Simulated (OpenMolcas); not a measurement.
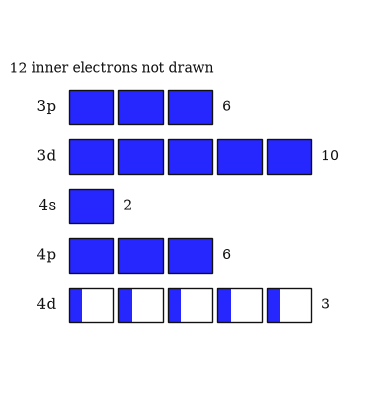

Figure 1. The outer shells of the leading configuration of the lowest level: a box for each of the 2l + 1 orbitals, shaded by the share of the shell that is filled, with the electron count at the right.

Run report: Mo³⁺ complex, multiconfigurational calculation

Mo³⁺ with 6 ligands (O; octahedron, 2.11 Å), neutralised by 6 outer point charges of +1.5 e, whose field is part of the energies. Computed at this level: state-averaged SS-CASPT2, IPEA shift 0.25, imaginary shift 0.1 hartree, closed shells 4s 4p of the metal and the valence shells of the ligands correlated, active space 3 electrons in the shell 4d, basis ANO-RCC-VDZP on the metal and ANO-RCC-VDZP on the ligands, DKH2 scalar Hamiltonian, spin-orbit coupling by RASSI with atomic mean-field integrals (OpenMolcas).

The input:
```
&GATEWAY
Coord
7

Mo 0.0 0.0 0.0
O 2.110000 0.000000 0.000000
O 0.000000 2.110000 0.000000
O -2.110000 0.000000 0.000000
O 0.000000 -2.110000 0.000000
O 0.000000 0.000000 2.110000
O 0.000000 0.000000 -2.110000
Basis=Mo.ANO-RCC-VDZP,O.ANO-RCC-VDZP
Group=XYZ
NoMove
AngMom=0.0 0.0 0.0
AMFI
RICD
XField
3 Angstrom 0
4.710000 0.000000 0.000000 1.500000
0.000000 4.710000 0.000000 1.500000
0.000000 0.000000 4.710000 1.500000
&SEWARD
&RASSCF
FileOrb=start.orb
Symmetry=1
Spin=4
nActEl=3 0 0
Inactive=24 24
Ras2=5 0
CIRoot=10 10 1
SDav=10
CIMx=300
Iter=150 100
PrWF=0.3
OrbListing=Nothing
MaxOrb=0
LevShft=1.0
>>> COPY $Project.JobIph JOB001
&RASSCF
FileOrb=start.orb
Symmetry=1
Spin=2
nActEl=3 0 0
Inactive=24 24
Ras2=5 0
CIRoot=40 40 1
SDav=40
CIMx=300
Iter=150 100
PrWF=0.3
OrbListing=Nothing
MaxOrb=0
LevShft=1.0
>>> COPY $Project.JobIph JOB002
&RASSI
NrOfJobIphs=2 10 40
1 2 3 4 5 6 7 8 9 10
1 2 3 4 5 6 7 8 9 10 11 12 13 14 15 16 17 18 19 20 21 22 23 24 25 26 27
28 29 30 31 32 33 34 35 36 37 38 39 40
IphNames
JOB001
JOB002
EJob
SpinOrbit
DIPRint=1.0
SOCoupling=1000.0
Subsets=2
Property=9
'ANGMOM' 1 'ANGMOM' 2 'ANGMOM' 3 'MLTPL  1' 1 'MLTPL  1' 2 'MLTPL  1' 3
'AMFI' 1 'AMFI' 2 'AMFI' 3
SOProperty=3
'ANGMOM' 1 'ANGMOM' 2 'ANGMOM' 3
>>> COPY JOB001 $Project.JobIph
&CASPT2
Multistate=10 1 2 3 4 5 6 7 8 9 10
NoMult
Frozen=11 9
IPEA=0.25
Imaginary=0.1
MaxIter=60
WThr=0.0 0.3 0.05
PrWF=0.5
NoMix
>>> COPY JOB002 $Project.JobIph
&CASPT2
Multistate=40 1 2 3 4 5 6 7 8 9 10 11 12 13 14 15 16 17 18 19 20 21 22
23 24 25 26 27 28 29 30 31 32 33 34 35 36 37 38 39 40
NoMult
Frozen=11 9
IPEA=0.25
Imaginary=0.1
MaxIter=60
WThr=0.0 0.3 0.05
PrWF=0.5
NoMix
```

The file start.orb holds starting orbitals from an earlier step. A driver script formed the levels outside the program, from RASSI's spin-orbit matrix and the CASPT2 energies (for multi-state variants, the effective Hamiltonian), averaged over the components of each term or state. The log and the time are those of the CASPT2 step.

Command:
```bash
OMP_NUM_THREADS=1 MOLCAS_MEM=2457 MOLCAS_PROJECT=a pymolcas a.inp > a.log  # once for each step of the input, in one work folder
```

Log (extracts):
```
--- CASPT2 ---
Orbital specifications:
      -----------------------

      Symmetry species                           1   2
                                                ag  au
      Frozen orbitals                           11   9
      Inactive orbitals                         13  15
      Active orbitals                            5   0
      Secondary orbitals                        34  40
      Deleted orbitals                           0   0
      Number of basis functions                 63  64
Type of calculation                        SS-CASPT2
      Fock operator                              state-specific
      IPEA shift                                 0.25
      Real shift                                 0.00
      Imaginary shift                            0.10
      The input orbitals will be transformed to quasi-canonical
Reference energy:       -4498.7633776944
      E2 (Non-variational):      -1.6915987725
      Shift correction:          -0.0026150624
      E2 (Variational):          -1.6942138349
      Total energy:           -4500.4575915293
      Residual norm:              0.0000001062
      Reference weight:           0.63028
      Contributions to the CASPT2 correlation energy
      Active & Virtual Only:         -0.0141575724
      One Inactive Excited:          -0.1478101697
      Two Inactive Excited:          -1.5296310304
Reference energy:       -4498.6900037326
      E2 (Non-variational):      -1.6944830300
      Shift correction:          -0.0026531537
      E2 (Variational):          -1.6971361836
      Total energy:           -4500.3871399162
      Residual norm:              0.0000008547
      Reference weight:           0.62856
      Contributions to the CASPT2 correlation energy
      Active & Virtual Only:         -0.0143154754
      One Inactive Excited:          -0.1534577043
      Two Inactive Excited:          -1.5267098502
::    CASPT2 Root  1     Total energy:  -4500.45759153
::    CASPT2 Root  2     Total energy:  -4500.38713992
::    CASPT2 Root  3     Total energy:  -4500.38715604
::    CASPT2 Root  4     Total energy:  -4500.38713948
::    CASPT2 Root  5     Total energy:  -4500.36511467
::    CASPT2 Root  6     Total energy:  -4500.36512756
::    CASPT2 Root  7     Total energy:  -4500.36512233
::    CASPT2 Root  8     Total energy:  -4500.30452170
::    CASPT2 Root  9     Total energy:  -4500.30450779
::    CASPT2 Root 10     Total energy:  -4500.30449950
--- CASPT2 ---
Orbital specifications:
      -----------------------

      Symmetry species                           1   2
                                                ag  au
      Frozen orbitals                           11   9
      Inactive orbitals                         13  15
      Active orbitals                            5   0
      Secondary orbitals                        34  40
      Deleted orbitals                           0   0
      Number of basis functions                 63  64
Type of calculation                        SS-CASPT2
      Fock operator                              state-specific
      IPEA shift                                 0.25
      Real shift                                 0.00
      Imaginary shift                            0.10
      The input orbitals will be transformed to quasi-canonical
Reference energy:       -4498.6979285206
      E2 (Non-variational):      -1.7051321119
      Shift correction:          -0.0026713387
      E2 (Variational):          -1.7078034506
      Total energy:           -4500.4057319712
      Residual norm:              0.0000007592
      Reference weight:           0.62751
      Contributions to the CASPT2 correlation energy
      Active & Virtual Only:         -0.0183030235
      One Inactive Excited:          -0.1532155968
      Two Inactive Excited:          -1.5336134916
Reference energy:       -4498.6979285205
      E2 (Non-variational):      -1.7050408601
      Shift correction:          -0.0026716639
      E2 (Variational):          -1.7077125240
      Total energy:           -4500.4056410445
      Residual norm:              0.0000007659
      Reference weight:           0.62753
      Contributions to the CASPT2 correlation energy
      Active & Virtual Only:         -0.0183067684
      One Inactive Excited:          -0.1531206203
      Two Inactive Excited:          -1.5336134715
::    CASPT2 Root  1     Total energy:  -4500.40573197
::    CASPT2 Root  2     Total energy:  -4500.40564104
::    CASPT2 Root  3     Total energy:  -4500.40454253
::    CASPT2 Root  4     Total energy:  -4500.40486955
::    CASPT2 Root  5     Total energy:  -4500.40471731
::    CASPT2 Root  6     Total energy:  -4500.37989458
::    CASPT2 Root  7     Total energy:  -4500.37989549
::    CASPT2 Root  8     Total energy:  -4500.37989423
::    CASPT2 Root  9     Total energy:  -4500.34887762
::    CASPT2 Root 10     Total energy:  -4500.34203893
::    CASPT2 Root 11     Total energy:  -4500.34204975
::    CASPT2 Root 12     Total energy:  -4500.34204593
::    CASPT2 Root 13     Total energy:  -4500.33829220
::    CASPT2 Root 14     Total energy:  -4500.33793088
::    CASPT2 Root 15     Total energy:  -4500.33793078
::    CASPT2 Root 16     Total energy:  -4500.33380599
::    CASPT2 Root 17     Total energy:  -4500.33434470
::    CASPT2 Root 18     Total energy:  -4500.32721781
::    CASPT2 Root 19     Total energy:  -4500.32718617
::    CASPT2 Root 20     Total energy:  -4500.32720824
::    CASPT2 Root 21     Total energy:  -4500.30659084
::    CASPT2 Root 22     Total energy:  -4500.30659936
::    CASPT2 Root 23     Total energy:  -4500.30653702
::    CASPT2 Root 24     Total energy:  -4500.30642149
::    CASPT2 Root 25     Total energy:  -4500.26944879
::    CASPT2 Root 26     Total energy:  -4500.26946879
::    CASPT2 Root 27     Total energy:  -4500.26948053
::    CASPT2 Root 28     Total energy:  -4500.26886499
::    CASPT2 Root 29     Total energy:  -4500.26887159
::    CASPT2 Root 30     Total energy:  -4500.26882924
```

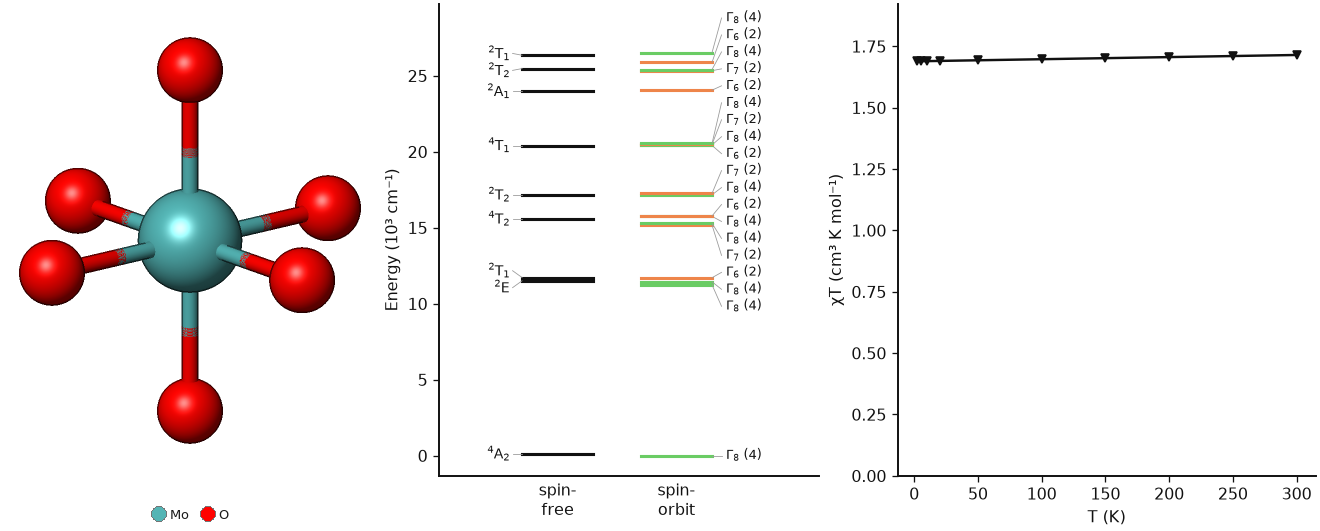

Figure 2. Mo³⁺ (4d³) with 6 ligands, O²⁻, at 2.11 Å (arrangement: octahedron, Oh), neutralised by outer point charges of +1.5 e, and its levels and susceptibility. Labels give the representation in O, Td, D4 or D3 as the site allows (double group for half-integer spin) where it could be assigned and, in brackets, the degeneracy; spin-free states, where drawn, share the zero of the spin-orbit levels. Powder susceptibility by Van Vleck's formula. The ground level is Γ₈, 4-fold degenerate, 100 % from states of spin multiplicity 4. The next level lies at 11,200 cm⁻¹ (Γ₈). The lowest spin-free state is ⁴A₂; of the same spin there follow at 15,500 cm⁻¹ (⁴T₂) and 20,300 cm⁻¹ (⁴T₁) above it. χT is 1.69 cm³ K mol⁻¹ at 2 K and 1.71 at 300 K, an effective moment of 3.70 μB.

Results in brief:

| quantity | value |
| --- | --- |
| outcome | converged |
| energy of the lowest spin-free term | −4500.45759 hartree |
| energy of the lowest spin-orbit level | −4500.45812 hartree |
| CASPT2 correlation energy | −1.6942 hartree |
| largest spread among components of a term | 118.2 cm⁻¹ |
| lowest reference weight | 0.618 |
| hardware | 1 thread of Arm Neoverse V2, 24 GiB of memory available, shared host |
| wall time | 88 s |
| peak memory | 0.38 GiB |

Notes:

The components of ²E, which symmetry makes degenerate, are split by 118 cm⁻¹ in CASPT2, and those of 2 more by over 50 cm⁻¹. This is an artefact; the levels of such states rest on averages and are uncertain by about as much. To bear in mind: bare point charges leave oxide and sulfide ligands too diffuse, field too small; distances are set from ionic radii, not optimised.
